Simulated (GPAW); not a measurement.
# Charge redistribution in GaFe₃

GaFe₃, cubic, space group Pm3̄m (No. 221); a = 3.668 Å. The map shows the electron density less that of free, spherical, neutral atoms set at the same places, in a plane through a Ga atom and its nearest Fe neighbour. It comes from a density by PBE in GPAW (a 450 eV cutoff and 6 × 6 × 6 k-points). The geometry is the one relaxed with PBE. The run is spin-polarised and started ferromagnetic. Green marks more electrons than in the free atoms, pink fewer; grey discs hide the 0.65 Å about each nucleus in or near the plane. Values under −0.05 e/Å³, found near nuclei, share the last colour.

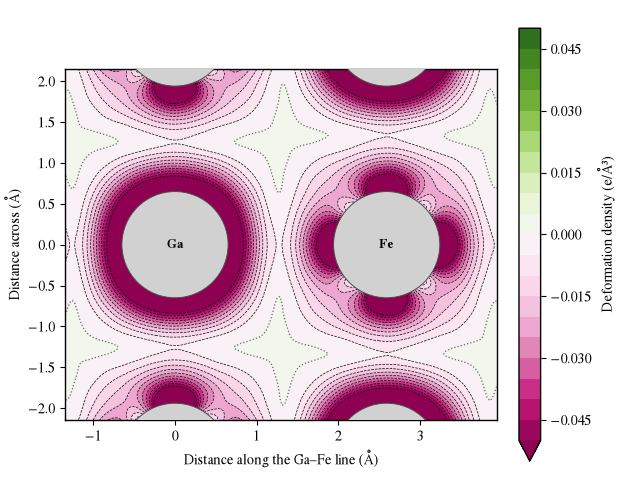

Between Ga and Fe, 2.59 Å apart, no extra density gathers: it stays below that of the free atoms all along the line, with −0.002 e/Å³ halfway. Counted over the region closer to an atom than to any other, the charges are Fe −0.06 e and Ga +0.18 e (positive where electrons were lost). In the whole cell, more than half an ångström from the nuclei, the deformation density runs from −0.256 to 0.196 e/Å³. The run says nothing on whether this crystal structure is the stable one.

Values given without a source come from calculations.

Measured cost: 17 s on 4 MPI ranks of Arm Neoverse N1, shared host (GPAW, SCF and density, PBE, spin-polarised, GaFe3, 4 atoms, k-mesh 6×6×6, cutoff 450 eV).
